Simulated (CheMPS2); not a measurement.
**CHP (methylidynephosphane): DMRG/STO-3G**

What is the vertical singlet–triplet gap of CHP (methylidynephosphane) at DMRG/STO-3G? 

Program for the calculation: CheMPS2 1.8.12.

3 further runs of the same task are left out: 1 that didn't finish, 2 set aside as unsound or not needed.

## Step 1: Starting point

The species is CHP (3 atoms), meant as a singlet with charge 0. SMILES: `C#P`. The coordinates come from a GFN2-xTB relaxation.

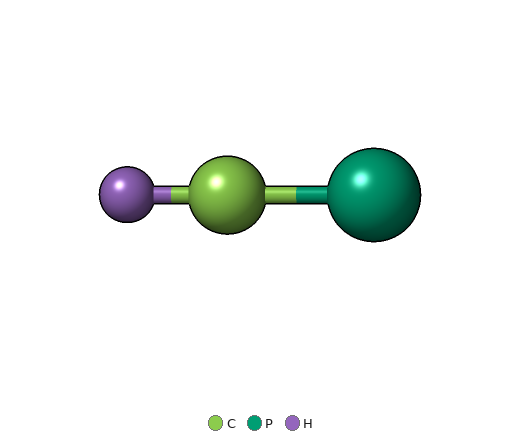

Viewed from a chosen angle; carbon green, phosphorus teal, hydrogen purple.

## Step 2: A single-point energy at DMRG/STO-3G

integrals.py reads:

```python
from pyscf import ao2mo, cc, dft, gto, mcscf, mp, scf
from pyscf.tools import fcidump

mol = gto.M(atom="mol.xyz", basis="sto-3g", verbose=3)
print("nao: %d" % (mol.nao))
mf = scf.RHF(mol)
mf.conv_tol = 1e-10
mf.max_cycle = 200
mf.kernel()
if not mf.converged:
    mf = mf.newton().run(mf.mo_coeff, mf.mo_occ)
print(f"E(HF): {mf.e_tot:.10f}")
ref = mf
pt = mp.MP2(ref, frozen=6).run()
mycc = cc.CCSD(ref, frozen=6)
mycc.max_cycle = 150
mycc.kernel()
print(f"MP2 total energy: {pt.e_tot:.10f}")
if mycc.converged:
    print(f"E(CCSD): {mycc.e_tot:.10f}")
    print(f"E(CCSD(T)): {mycc.e_tot + mycc.ccsd_t():.10f}")
    print(f"T1 diagnostic: {mycc.get_t1_diagnostic():.4f}")
ks = dft.RKS(mol, xc="b3lyp").set(conv_tol=1e-9, verbose=3).run()
if ks.converged:
    print(f"E(B3LYP): {ks.e_tot:.8f}")
ks = dft.RKS(mol, xc="m062x").set(conv_tol=1e-9, verbose=3).run()
if ks.converged:
    print(f"E(M06-2X): {ks.e_tot:.8f}")
ks = dft.RKS(mol, xc="hse06").set(conv_tol=1e-9, verbose=3).run()
if ks.converged:
    print(f"E(HSE06): {ks.e_tot:.8f}")
ks = dft.RKS(mol, xc="pbe0").set(conv_tol=1e-9, verbose=3).run()
if ks.converged:
    print(f"E(PBE0): {ks.e_tot:.8f}")
cas = mcscf.CASCI(mf, 9, 10)
h1, ecore = cas.get_h1eff()
fcidump.from_integrals("FCIDUMP", h1, cas.get_h2eff(), 9, 10, nuc=ecore, ms=0)
ci = mcscf.CASCI(mf, 9, (5, 5))
ci.fix_spin_(ss=0)
ci.fcisolver.conv_tol = 1e-10
ci.fcisolver.max_cycle = 200
ci.kernel()
print("FCI energy: %.10f" % (ci.e_tot))
```

dmrg.input reads:

```
FCIDUMP = FCIDUMP
GROUP = 0
MULTIPLICITY = 1
NELECTRONS = 10
IRREP = 0
EXCITATION = 0
SWEEP_STATES = 25, 50, 75, 100, 100
SWEEP_ENERGY_CONV = 1e-04, 1e-04, 1e-04, 1e-04, 1e-06
SWEEP_MAX_SWEEPS = 4, 3, 2, 2, 6
SWEEP_NOISE_PREFAC = 0.5, 0.05, 0.05, 0.005, 0.0
SWEEP_DVDSON_RTOL = 3e-05, 3e-05, 3e-05, 3e-05, 3e-06
NOCC = 0
NACT = 9
NVIR = 0
MOLCAS_FIEDLER = TRUE
PRINT_CORR = TRUE
TMP_FOLDER = .
```

On the command line:

```console
$ python integrals.py && chemps2 --file=dmrg.input
```

What it wrote:

```text
$ python integrals.py
nao: 15
converged SCF energy = -374.791267141383
E(HF): -374.7912671414
E(RMP2) = -374.958237972271  E_corr = -0.166970830888162
E(SCS-RMP2) = -374.956488505406  E_corr = -0.16522136402368
E(CCSD) = -374.9588178352685  E_corr = -0.1675506938857534
MP2 total energy: -374.9582379723
E(CCSD): -374.9588178353
CCSD(T) correction = -0.0013251242445374
E(CCSD(T)): -374.9601429595
T1 diagnostic: 0.0044
converged SCF energy = -375.638237823712
E(B3LYP): -375.63823782
converged SCF energy = -375.64253248934
E(M06-2X): -375.64253249
converged SCF energy = -375.485161729961
E(HSE06): -375.48516173
converged SCF energy = -375.466319590782
E(PBE0): -375.46631959
CASCI E = -374.963303349675  E(CI) = -22.1239394776883  S^2 = 0.0000000
FCI energy: -374.9633033497

$ chemps2 --file=dmrg.input

Running chemps2 version 1.8.12 () with the following options:

   FCIDUMP            = FCIDUMP
   GROUP              = c1
   MULTIPLICITY       = 1
   NELECTRONS         = 10
   IRREP              = A
   EXCITATION         = 0
   SWEEP_STATES       = [ 25 ; 50 ; 75 ; 100 ; 100 ]
   SWEEP_ENERGY_CONV  = [ 0.0001 ; 0.0001 ; 0.0001 ; 0.0001 ; 1e-06 ]
   SWEEP_MAX_SWEEPS   = [ 4 ; 3 ; 2 ; 2 ; 6 ]
   SWEEP_NOISE_PREFAC = [ 0.5 ; 0.05 ; 0.05 ; 0.005 ; 0 ]
   SWEEP_DVDSON_RTOL  = [ 3e-05 ; 3e-05 ; 3e-05 ; 3e-05 ; 3e-06 ]
   NOCC               = [ 0 ]
   NACT               = [ 9 ]
   NVIR               = [ 0 ]
   MOLCAS_2RDM        =
   MOLCAS_3RDM        =
   MOLCAS_F4RDM       =
   MOLCAS_FOCK        =
   MOLCAS_FIEDLER     = TRUE
   MOLCAS_MPS         = FALSE
   MOLCAS_STATE_AVG   = FALSE
   PRINT_CORR         = TRUE
   TMP_FOLDER         = .

[... 25 lines left out ...]
***     Minimum energy           = -374.924425264187
[... 20 lines left out ...]
***     Maximum discarded weight = 0.000123630027310575
[... 13 lines left out ...]
***     Minimum energy           = -374.962780007993
[... 8 lines left out ...]
***     Maximum discarded weight = 0.000115528583325422
[... 14 lines left out ...]
***     Maximum discarded weight during the last sweep     = 0.000114793702042792
[... 12 lines left out ...]
***     Minimum energy           = -374.963295957161
[... 8 lines left out ...]
***     Maximum discarded weight = 8.01054593293564e-06
[... 14 lines left out ...]
***     Maximum discarded weight during the last sweep     = 8.00793986855237e-06
[... 12 lines left out ...]
***     Minimum energy           = -374.963303349551
[... 14 lines left out ...]
***     Minimum energy           = -374.963303349594
[... 7 lines left out ...]
***     Maximum discarded weight = 2.12707316020553e-10
[... 14 lines left out ...]
***     Maximum discarded weight = 2.43709192242266e-10
[... 14 lines left out ...]
***     Maximum discarded weight during the last sweep     = 2.42388835562742e-10
[... 53 lines left out ...]
   Columns 9 to 9

    0.000010
   -0.001387
   -0.004278
    0.000736
    0.000736
   -0.002102
   -0.002102
   -0.004199
    0.012585

--------------------------------------------------------
Density correlation function = < n_i n_j > - < n_i > * < n_j >
Hamiltonian index order is used!

   Columns 1 to 8

    0.019601    0.001959    0.000692    0.005623    0.005623   -0.006902   -0.006902   -0.015733
    0.001959    0.028311    0.003350    0.002019    0.002019   -0.004752   -0.004752   -0.014649
    0.000692    0.003350    0.032256    0.006034    0.006034   -0.012434   -0.012433   -0.013842
[... 5 lines of this table left out ...]
   -0.003961   -0.013505   -0.009656   -0.004772   -0.004772    0.004544    0.004544    0.004967

   Columns 9 to 9

   -0.003961
   -0.013505
   -0.009656
   -0.004772
   -0.004772
    0.004544
    0.004544
    0.004967
    0.022612

--------------------------------------------------------
Singlet diradical correlation function = < d_i,up d_j,down > + < d_i,down d_j,up > - < d_i,up > * < d_j,down > - < d_i,down > * < d_j,up >
Hamiltonian index order is used!

   Columns 1 to 8

   -0.000096    0.001830    0.000703    0.005185    0.005185    0.002232    0.002232    0.007046
    0.001830   -0.000045    0.003049    0.001811    0.001811    0.000918    0.000918    0.001702
    0.000703    0.003049   -0.000105    0.003056    0.003056    0.001902    0.001902    0.007164
[... 5 lines of this table left out ...]
    0.001416    0.003537    0.004574    0.001390    0.001390    0.002809    0.002809    0.004483

   Columns 9 to 9

    0.001416
    0.003537
    0.004574
    0.001390
    0.001390
    0.002809
    0.002809
    0.004483
   -0.000079

--------------------------------------------------------
Two-orbital mutual information = 0.5 * ( s1(i) + s1(j) - s2(i,j) ) * ( 1 - delta(i,j) )
Hamiltonian index order is used!

   Columns 1 to 8

    0           0.004795    0.002942    0.008560    0.008561    0.006088    0.006088    0.028492
    0.004795    0           0.006816    0.002545    0.002545    0.002803    0.002803    0.016884
    0.002942    0.006816    0           0.006606    0.006607    0.010092    0.010092    0.021120
[... 5 lines of this table left out ...]
    0.004580    0.019941    0.014478    0.003140    0.003141    0.003690    0.003690    0.010109

   Columns 9 to 9

    0.004580
    0.019941
    0.014478
    0.003140
    0.003141
    0.003690
    0.003690
    0.010109
    0

--------------------------------------------------------
```

Wall time 6.3 s (1 thread of Intel Xeon 6975P-C (Granite Rapids), shared host); peak memory 0.16 GiB.

## Step 3: The triplet: the energy at DMRG/STO-3G

prepare.py reads:

```python
from pyscf import ao2mo, cc, dft, gto, mcscf, mp, scf
from pyscf.tools import fcidump

mol = gto.M(atom="""
C     -0.137100     0.059840    -0.066440
P      1.149220    -0.512680     0.574210
H     -1.012120     0.452840    -0.507770
""", basis="sto-3g", spin=2, verbose=4)
print("basis functions                = %d" % (mol.nao))
mf = scf.ROHF(mol)
mf.conv_tol = 1e-10
mf.max_cycle = 200
mf.kernel()
if not mf.converged:
    mf = mf.newton().run(mf.mo_coeff, mf.mo_occ)
print("E(HF)                          = %.10f" % (mf.e_tot))
# single-reference ladder for comparison
ref = scf.UHF(mol).run(mf.make_rdm1(), conv_tol=1e-10)
pt = mp.MP2(ref, frozen=6).run()
mycc = cc.CCSD(ref, frozen=6)
mycc.max_cycle = 150
mycc.kernel()
print("MP2 total energy               = %.10f" % (pt.e_tot))
if mycc.converged:
    print("E(CCSD)                        = %.10f" % (mycc.e_tot))
    print(f"E(CCSD(T))                     = {mycc.e_tot + mycc.ccsd_t():.10f}")
# a few density functionals on the same geometry and basis
ks = dft.UKS(mol, xc="b3lyp").set(conv_tol=1e-9, verbose=3).run(mf.make_rdm1())
if ks.converged:
    print("E(B3LYP)                       = %.8f" % (ks.e_tot))
ks = dft.UKS(mol, xc="m062x").set(conv_tol=1e-9, verbose=3).run(mf.make_rdm1())
if ks.converged:
    print(f"E(M06-2X)                      = {ks.e_tot:.8f}")
ks = dft.UKS(mol, xc="hse06").set(conv_tol=1e-9, verbose=3).run(mf.make_rdm1())
if ks.converged:
    print(f"E(HSE06)                       = {ks.e_tot:.8f}")
ks = dft.UKS(mol, xc="pbe0").set(conv_tol=1e-9, verbose=3).run(mf.make_rdm1())
if ks.converged:
    print(f"E(PBE0)                        = {ks.e_tot:.8f}")
# rotate to MP2 natural orbitals
occ_no, mo = mcscf.addons.make_natural_orbitals(mp.MP2(mf.to_uhf(), frozen=6).run())
mf.mo_coeff = mo
# FCIDUMP for the DMRG program
cas = mcscf.CASCI(mf, 9, 10)
h1, ecore = cas.get_h1eff()
fcidump.from_integrals("FCIDUMP", h1, cas.get_h2eff(), 9, 10, nuc=ecore, ms=2)
# FCI check
ci = mcscf.CASCI(mf, 9, (6, 4))
ci.fix_spin_(ss=2)
ci.fcisolver.conv_tol = 1e-10
ci.fcisolver.max_cycle = 200
ci.kernel()
print("E(FCI)                         = %.10f" % (ci.e_tot))
```

chemps2.input reads:

```
FCIDUMP = FCIDUMP
GROUP = 0
MULTIPLICITY = 3
NELECTRONS = 10
IRREP = 0
EXCITATION = 0
SWEEP_STATES = 25, 50, 100, 100
SWEEP_ENERGY_CONV = 1e-05, 1e-05, 1e-05, 1e-07
SWEEP_MAX_SWEEPS = 2, 2, 2, 6
SWEEP_NOISE_PREFAC = 0.05, 0.05, 0.005, 0.0
SWEEP_DVDSON_RTOL = 3e-04, 3e-04, 3e-04, 3e-05
NOCC = 0
NACT = 9
NVIR = 0
MOLCAS_FIEDLER = TRUE
PRINT_CORR = FALSE
TMP_FOLDER = .
```

On the command line:

```console
$ python prepare.py && chemps2 --file=chemps2.input
```

What it wrote:

```text
$ python prepare.py

[INPUT] verbose = 4
[INPUT] num. atoms = 3
[INPUT] num. electrons = 22
[INPUT] charge = 0
[INPUT] spin (= nelec alpha-beta = 2S) = 2
[INPUT] symmetry False subgroup None
[INPUT] Mole.unit = angstrom
[INPUT] Symbol           X                Y                Z      unit          X                Y                Z       unit  Magmom
[INPUT]  1 C     -0.137100000000   0.059840000000  -0.066440000000 AA   -0.259081451678   0.113081211294  -0.125553403716 Bohr   0.0
[INPUT]  2 P      1.149220000000  -0.512680000000   0.574210000000 AA    2.171711056873  -0.968824789542   1.085099637987 Bohr   0.0
[INPUT]  3 H     -1.012120000000   0.452840000000  -0.507770000000 AA   -1.912629605195   0.855743578248  -0.959546234270 Bohr   0.0

nuclear repulsion = 36.8451916548762
number of shells = 9
number of NR pGTOs = 45
number of NR cGTOs = 15
basis = sto-3g
ecp = {}
CPU time:         0.38
basis functions                = 15

******** <class 'pyscf.scf.rohf.ROHF'> ********
method = ROHF
initial guess = minao
damping factor = 0
level_shift factor = 0
DIIS = <class 'pyscf.scf.diis.CDIIS'>
diis_start_cycle = 1
diis_space = 8
diis_damp = 0
SCF conv_tol = 1e-10
SCF conv_tol_grad = None
SCF max_cycles = 200
direct_scf = True
direct_scf_tol = 1e-13
chkfile to save SCF result = tmp36b0iq2d
max_memory 1800 MB (current use 107 MB)
num. doubly occ = 10  num. singly occ = 2
Set gradient conv threshold to 1e-05
init E= -374.669245979362

WARN: HOMO 0.127207113300235 >= LUMO 0.127211488428382

[... 126 lines left out ...]
UCCSD converged
[... 19 lines left out ...]
WARN: HOMO -0.00405390811753359 >= LUMO -0.0437509773652364
[... 7 lines left out ...]
WARN: HOMO -0.00418237661036325 >= LUMO -0.0435677887493157
[... 16 lines left out ...]
converged SCF energy = -375.479147932126  <S^2> = 2.009147  2S+1 = 3.0060918
[... 17 lines left out ...]
WARN: HOMO -0.00228406113389523 >= LUMO -0.0419433706618565
[... 7 lines left out ...]
WARN: HOMO -0.00217215559466599 >= LUMO -0.0418048262897075
[... 17 lines left out ...]
WARN: HOMO -0.0159731101657885 >= LUMO -0.0271840852524449
[... 7 lines left out ...]
WARN: HOMO -0.0171462042133796 >= LUMO -0.0277646996985306
[... 7 lines left out ...]
converged SCF energy = -375.309391675088  <S^2> = 2.0067764  2S+1 = 3.0045142
[... 88 lines left out ...]
***     Maximum discarded weight = 0
[... 27 lines left out ...]
***     Maximum discarded weight = 9.31475575964866e-05
[... 20 lines left out ...]
***     Minimum energy           = -374.813383821071
[... 14 lines left out ...]
***     Minimum energy           = -374.813755230245
[... 15 lines left out ...]
***     Maximum discarded weight during the last sweep     = 6.88798448734082e-07
[... 5 lines left out ...]
***     Minimum energy           = -374.813756336309
***     Maximum discarded weight = 2.02050203741695e-10
******************************************************************
[... 7 site updates ...]
******************************************************************
***  Information on right sweep 0 of instruction 2:
***     Elapsed wall time        = 0.224263 seconds
***     Minimum energy           = -374.813756701027
***     Maximum discarded weight = 3.11147840570086e-11
***     Energy difference with respect to previous leftright sweep = 3.47067202710605e-06
******************************************************************
***  Information on completed instruction 2:
***     The reduced virtual dimension DSU(2)               = 100
***     The total number of reduced MPS variables          = 7488
***     Minimum energy encountered during all instructions = -374.813756701027
***     Minimum energy encountered during the last sweep   = -374.813756701027
***     Maximum discarded weight during the last sweep     = 3.11147840570086e-11
******************************************************************
[... 7 site updates ...]
******************************************************************
***  Information on left sweep 0 of instruction 3:
***     Elapsed wall time        = 0.259777 seconds
***     Minimum energy           = -374.813756711244
***     Maximum discarded weight = 4.55294254160123e-10
******************************************************************
[... 7 site updates ...]
******************************************************************
***  Information on right sweep 0 of instruction 3:
***     Elapsed wall time        = 0.184239 seconds
***     Minimum energy           = -374.813756711301
***     Maximum discarded weight = 4.44924764852623e-10
***     Energy difference with respect to previous leftright sweep = 8.85916051629465e-09
******************************************************************
***  Information on completed instruction 3:
***     The reduced virtual dimension DSU(2)               = 100
***     The total number of reduced MPS variables          = 7446
***     Minimum energy encountered during all instructions = -374.813756711301
***     Minimum energy encountered during the last sweep   = -374.813756711301
***     Maximum discarded weight during the last sweep     = 4.44924764852623e-10
******************************************************************
```

Wall time 6.8 s (1 thread of Intel Xeon 6975P-C (Granite Rapids), shared host); peak memory 0.17 GiB.

## Step 4: Summary of results

At DMRG/STO-3G, 6 core orbitals frozen:

| quantity | value |
| --- | --- |
| run 1, DMRG/STO-3G: total energy | -374.96330 Eh |
| run 1, DMRG/STO-3G: T1 diagnostic of the CCSD step | 0.004 |
| triplet: total energy | -374.81376 Eh |
| vertical energy of the triplet above the singlet | 4.069 eV |

**Reading.** At this shape the triplet lies 4.07 eV (393 kJ/mol) above the singlet. In a minimal basis such a difference can be off by several eV, whatever the method.
